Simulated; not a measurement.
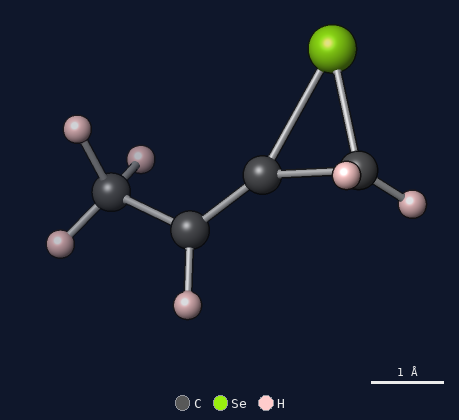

This is the input geometry for a relaxation of C4H6Se (coarse preliminary run). The picture is a ball-and-stick view, seen at a tilt.

The start comes from a force field.

The calculation used RKS PBE-D4/def2-SVP.

Input
```yaml
crystal:
  periodic: [false, false, false]
  atoms:
    - {symbol: C, position_ang: [-1.057900, -1.504700, 0.282700]}
    - {symbol: C, position_ang: [0.182400, -0.717500, 0.361500]}
    - {symbol: C, position_ang: [0.259400, 0.517900, -0.146200]}
    - {symbol: C, position_ang: [1.161600, 1.744300, -0.405400]}
    - {symbol: Se, position_ang: [-0.525300, 2.127300, -1.105500]}
    - {symbol: H, position_ang: [-1.904300, -0.885900, 0.803900]}
    - {symbol: H, position_ang: [-1.368400, -1.586000, -0.789800]}
    - {symbol: H, position_ang: [-0.956000, -2.444100, 0.729800]}
    - {symbol: H, position_ang: [1.051000, -1.159500, 0.876800]}
    - {symbol: H, position_ang: [1.350100, 2.287000, 0.548100]}
    - {symbol: H, position_ang: [1.872800, 1.564300, -1.135300]}
basis:
  gaussian: {orbitals: def2-SVP}
hamiltonian: {xc: pbe, dispersion: d4}
relax: {f_tol: 0.03, max_steps: 200}
```

Launched with:
```bash
dft run in.yaml --threads 4 --pin off --events-out ev --progress --plain --max-ram 10444MiB
```

### What does the optimiser find from here?

After 14 accepted moves (16 points after the start) the energy has fallen by 0.913 eV. Largest force component: 3.7 eV/Å at the start, 0.0051 eV/Å at the end. The line search rejected the trial steps at points 7, 11 of the run, counted from 0. The largest move after the best rigid fit is that of H6, 0.85 Å. By element the largest moves are H 0.85 Å, Se 0.51 Å, C 0.17 Å. Among the contacts that change: C4–Se5 1.866 → 2.016 Å, C3–Se5 2.031 → 1.909 Å, C3–C4 1.544 → 1.453 Å, C4–H11 1.035 → 1.105 Å. Among the angles between lasting bonds that change: C2–C3–Se5 152.7° → 141.4°, C4–C3–Se5 61.1° → 72.2°, H10–C4–H11 124.9° → 114.8°. Among other motions, torsion angles change about C1–C2 by about 55°. Cost: 24 s on 4 threads of Arm Neoverse V1 (shared host).

Final geometry:

```xyz
11

C    -1.1151   -1.4553    0.2852
C     0.0997   -0.5955    0.4464
C     0.3213    0.5636   -0.1862
C     1.2279    1.6827   -0.3782
Se   -0.4780    1.7505   -1.4499
H    -1.6619   -1.5676    1.2467
H    -1.8141   -1.0267   -0.4596
H    -0.8443   -2.4817   -0.0439
H     0.8867   -0.9342    1.1456
H     1.3036    2.4615    0.4022
H     2.1396    1.5458   -0.9876
```

After the run, drawn alike:

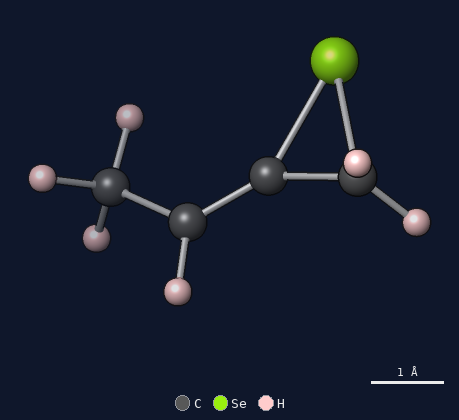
